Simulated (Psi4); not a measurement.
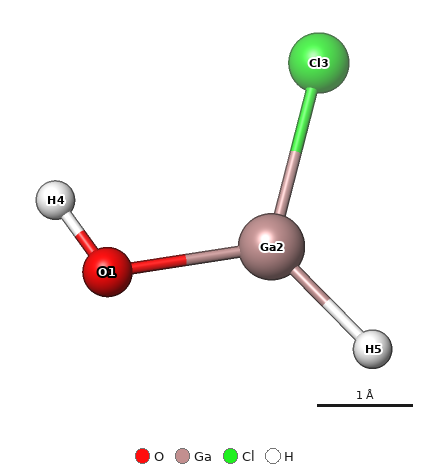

Figure 1. The input geometry (ball-and-stick view, seen at a tilt; atoms are numbered from 1 in the order of the input). Sticks mark near contacts. Bond lengths as drawn: Cl–Ga 2.14 Å, Ga–H 1.54 Å, Ga–O 1.77 Å and H–O 0.96 Å.

# Single-point calculation of GaH$_{2}$ClO (charge −1)

- system: GaH$_{2}$ClO, charge −1, multiplicity 2
- method: MN15/6-31G*, UKS (Psi4 1.11)

The geometry is that of the parent species in another charge or spin state. The geometry comes from this level: PBE0-D4/def2-TZVP.

Input (input.inp):
```
memory 1600 mb

molecule {
  -1 2
  O     -1.152400     0.516000    -0.496900
  Ga     0.470000     0.208100     0.146200
  Cl     0.927500    -1.856600     0.504600
  H     -1.672300    -0.281800    -0.622300
  H      1.477200     1.340600     0.426900
  symmetry c1
}

set {
  reference            uks
  puream               true
  scf_type             pk
  dft_radial_points    50
  dft_spherical_points 194
  maxiter              100
}

result, w = energy('mn15/6-31G*', return_wfn=True)
```

Launched with:
```bash
psi4 input.inp input.out -n 1
```

Output:
```
Psi4 1.11 release

   => Loading Basis Set <=

    Name: 6-31G*
    Role: ORBITAL
    Keyword: BASIS

         ---------------------------------------------------------
                                   SCF
                              UKS Reference
                        1 Threads,   1525 MiB Core
         ---------------------------------------------------------

  ==> Geometry <==

    Molecular point group: c1
    Full point group: C1

    Geometry (in Angstrom), charge = -1, multiplicity = 2:

       Center              X                  Y                   Z               Mass
    ------------   -----------------  -----------------  -----------------  -----------------
         O           -1.531379267444     0.854454551066    -0.657495556295    15.994914619570
         GA           0.091020732556     0.546554551066    -0.014395556295    68.925573500000
         CL           0.548520732556    -1.518145448934     0.344004443705    34.968852682000
         H           -2.051279267444     0.056654551066    -0.782895556295     1.007825032230
         H            1.098220732556     1.679054551066     0.266304443705     1.007825032230

  Running in c1 symmetry.

  Rotational constants: A =      0.51299  B =      0.11340  C =      0.09287 [cm^-1]
  Rotational constants: A =  15379.12728  B =   3399.55593  C =   2784.12510 [MHz]
  Nuclear repulsion =  255.054728086578365

  Charge       = -1
  Multiplicity = 2
  Electrons    = 59
  Nalpha       = 30
  Nbeta        = 29

  ==> Algorithm <==

  SCF Algorithm Type is PK.
  DIIS enabled.
  MOM disabled.
  Fractional occupation disabled.
  Guess Type is SAD.
  Energy threshold   = 1.00e-06
  Density threshold  = 1.00e-06
  Integral threshold = 1.00e-12

  ==> Primary Basis <==

  Basis Set: 6-31G*
    Blend: 6-31G*
    Number of shells: 30
    Number of basis functions: 68
    Number of Cartesian functions: 73
    Spherical Harmonics?: true
    Max angular momentum: 2

  ==> DFT Potential <==

   => LibXC <=

    Version 7.1.2

   => Composite Functional: MN15 <=

   MN15 Hybrid Meta-GGA Exchange-Correlation Functional

    Deriv               =              1
    GGA                 =           TRUE
    Meta                =           TRUE

    Exchange Hybrid     =           TRUE
    MP2 Hybrid          =          FALSE

   => Exchange Functionals <=

    1.0000   XC_HYB_MGGA_X_MN15

   => Exact (HF) Exchange <=

    0.4400               HF

   => Correlation Functionals <=

    1.0000   XC_MGGA_C_MN15

   => LibXC Density Thresholds  <==

    XC_MGGA_C_MN15:  1.00E-15
    XC_HYB_MGGA_X_MN15:  1.00E-15

   => Molecular Quadrature <=

    Radial Scheme          =       TREUTLER
    Pruning Scheme         =           NONE
    Nuclear Scheme         =       TREUTLER

    Blocking Scheme        =         OCTREE
    BS radius alpha        =              1
    Pruning alpha          =              1
    Radial Points          =             50
    Spherical Points       =            194
    Total Points           =          47332
    Total Blocks           =            429
    Max Points             =            252
    Max Functions          =             66
    Weights Tolerance      =       1.00E-15

  ==> Integral Setup <==

  Using in-core PK algorithm.
   Calculation information:
      Number of atoms:                   5
      Number of AO shells:              30
      Number of primitives:             93
      Number of atomic orbitals:        73
      Number of basis functions:        68

      Integral cutoff                 1.00e-12
      Number of threads:                 1

  Performing in-core PK
  Using 5506062 doubles for integral storage.
  We computed 95967 shell quartets total.
  Whereas there are 108345 unique shell quartets.

  ==> DiskJK: Disk-Based J/K Matrices <==

    J tasked:                  Yes
    K tasked:                  Yes
    wK tasked:                  No
    Memory [MiB]:              960
    Schwarz Cutoff:          1E-12

  Cached 100.0% of DFT collocation blocks in 0.180 [GiB].

  Minimum eigenvalue in the overlap matrix is 2.4488829574E-02.
  Reciprocal condition number of the overlap matrix is 6.4279088762E-03.
    Using symmetric orthogonalization.

  ==> Pre-Iterations <==

  SCF Guess: Superposition of Atomic Densities via on-the-fly atomic UHF (no occupation information).

   -------------------------
    Irrep   Nso     Nmo
   -------------------------
     A         68      68
   -------------------------
    Total      68      68
   -------------------------

  ==> Iterations <==

                        Total Energy        Delta E     RMS |[F,P]|

   @UKS iter SAD: -2457.74440530757465   -2.45774e+03   0.00000e+00
   @UKS iter   1: -2459.14530909356517   -1.40090e+00   4.50730e-02 ADIIS/DIIS
   @UKS iter   2: -2412.07154081649242    4.70738e+01   1.27686e-01 ADIIS
   @UKS iter   3: -2459.46220569933575   -4.73907e+01   4.91612e-02 ADIIS/DIIS
   @UKS iter   4: -2461.31772275151479   -1.85552e+00   2.32181e-03 ADIIS/DIIS
   @UKS iter   5: -2461.31829999018100   -5.77239e-04   2.71823e-03 ADIIS/DIIS
   @UKS iter   6: -2461.33065345432942   -1.23535e-02   4.14594e-04 ADIIS/DIIS
   @UKS iter   7: -2461.33094580053785   -2.92346e-04   4.59749e-05 DIIS
   @UKS iter   8: -2461.33095134439145   -5.54385e-06   1.13830e-05 DIIS
   @UKS iter   9: -2461.33095175425160   -4.09860e-07   3.87569e-06 DIIS
   @UKS iter  10: -2461.33095181038834   -5.61367e-08   9.92280e-07 DIIS
  Energy and wave function converged.

  ==> Post-Iterations <==

   Electrons on quadrature grid:
      Nalpha   =   29.9999249040 ; deviation = -7.510e-05
      Nbeta    =   28.9999494668 ; deviation = -5.053e-05
      Ntotal   =   58.9998743708 ; deviation = -1.256e-04

   @Spin Contamination Metric:   3.246925471E-03
   @S^2 Expected:                7.500000000E-01
   @S^2 Observed:                7.532469255E-01
   @S   Expected:                5.000000000E-01
   @S   Observed:                5.000000000E-01

    Orbital Energies [Eh]
    ---------------------

    Alpha Occupied:

       1A   -369.837540     2A   -100.142326     3A    -44.681763
       4A    -40.147520     5A    -40.146691     6A    -40.146540
       7A    -18.616983     8A     -8.946993     9A     -6.973324
      10A     -6.966988    11A     -6.966265    12A     -5.048713
      13A     -3.542678    14A     -3.541291    15A     -3.535924
      16A     -0.819229    17A     -0.699834    18A     -0.687171
      19A     -0.686364    20A     -0.682265    21A     -0.676608
      22A     -0.624572    23A     -0.337523    24A     -0.263735
      25A     -0.198002    26A     -0.180786    27A     -0.171466
      28A     -0.158195    29A     -0.152361    30A      0.079593

    Alpha Virtual:

      31A      0.187524    32A      0.235244    33A      0.260954
      34A      0.302523    35A      0.308582    36A      0.387621
      37A      0.413961    38A      0.443763    39A      0.573523
      40A      0.594213    41A      0.656290    42A      0.683478
      43A      0.700833    44A      0.733638    45A      0.784822
      46A      0.817612    47A      0.919424    48A      1.103434
      49A      1.104240    50A      1.113472    51A      1.146404
      52A      1.182775    53A      1.208742    54A      1.210998
      55A      1.350896    56A      1.412493    57A      1.457633
      58A      1.780789    59A      1.992776    60A      2.111949
      61A      2.129013    62A      2.361709    63A      2.641531
      64A      3.010106    65A      3.040950    66A      3.084315
      67A      3.158451    68A      3.275565

    Beta Occupied:

       1A   -369.837159     2A   -100.142044     3A    -44.680713
       4A    -40.147274     5A    -40.146578     6A    -40.146309
       7A    -18.615037     8A     -8.946644     9A     -6.973235
      10A     -6.966792    11A     -6.965610    12A     -5.048694
      13A     -3.541530    14A     -3.541477    15A     -3.536122
      16A     -0.815990    17A     -0.699202    18A     -0.686898
      19A     -0.685075    20A     -0.680989    21A     -0.675037
      22A     -0.622731    23A     -0.331440    24A     -0.256639
      25A     -0.195923    26A     -0.172281    27A     -0.169201
      28A     -0.151464    29A     -0.145579

    Beta Virtual:

      30A      0.206553    31A      0.208030    32A      0.245809
      33A      0.288183    34A      0.315171    35A      0.374820
      36A      0.395680    37A      0.421801    38A      0.458609
      39A      0.578965    40A      0.641270    41A      0.686523
      42A      0.701385    43A      0.711800    44A      0.757638
      45A      0.796788    46A      0.844268    47A      0.928598
      48A      1.105312    49A      1.105731    50A      1.114545
      51A      1.147982    52A      1.192564    53A      1.214116
      54A      1.219120    55A      1.353305    56A      1.415343
      57A      1.465006    58A      1.783826    59A      1.993685
      60A      2.112544    61A      2.134862    62A      2.372449
      63A      2.638255    64A      3.027920    65A      3.059489
      66A      3.105662    67A      3.163652    68A      3.281846

    Final Occupation by Irrep:
              A
    DOCC [    29 ]
    SOCC [     1 ]
    NA   [    30 ]
    NB   [    29 ]

  @UKS Final Energy: -2461.33095181038834

   => Energetics <=

    Nuclear Repulsion Energy =            255.0547280865783648
    One-Electron Energy =               -3944.8460603133194127
    Two-Electron Energy =                1293.0130074326827980
    DFT Exchange-Correlation Energy =     -64.5526270163299358
    Empirical Dispersion Energy =           0.0000000000000000
    VV10 Nonlocal Energy =                  0.0000000000000000
    Total Energy =                      -2461.3309518103878872

  UHF NO Occupations:
  HONO-2 :   28  A 1.9998923
  HONO-1 :   29  A 1.9987166
  HONO-0 :   30  A 1.0000000
  LUNO+0 :   31  A 0.0012834
  LUNO+1 :   32  A 0.0001077
  LUNO+2 :   33  A 0.0000916
  LUNO+3 :   34  A 0.0000470

Computation Completed

Properties will be evaluated at   0.000000,   0.000000,   0.000000 [a0]

Properties computed using the SCF density matrix

 Multipole Moments:

 ------------------------------------------------------------------------------------
     Multipole            Electronic (a.u.)      Nuclear  (a.u.)        Total (a.u.)
 ------------------------------------------------------------------------------------

 L = 1.  Multiply by 2.5417464519 to convert [e a0] to [Debye]
 Dipole X            :          1.7142769           -1.9985696           -0.2842927
 Dipole Y            :         -0.0332058           -0.5554586           -0.5886644
 Dipole Z            :          0.6529714           -0.7081602           -0.0551888
 Magnitude           :                                                    0.6560442

 ------------------------------------------------------------------------------------

	total time  =          5 seconds =       0.08 minutes

    Psi4 run time: 0:00:05.62
```

Key numbers:

| quantity | value |
| --- | --- |
| outcome | converged |
| total energy | −2461.330952 hartree |
| basis functions | 68 |
| ⟨S²⟩ | 0.753 |
| hardware | 1 thread of Intel Xeon @ 2.50GHz (Skylake/Cascade Lake), 16 GiB of memory available, shared host |
| wall time | 7.2 s |
| peak memory | 0.44 GiB |

Remarks:

Further notes kept with the run: unbound anion.
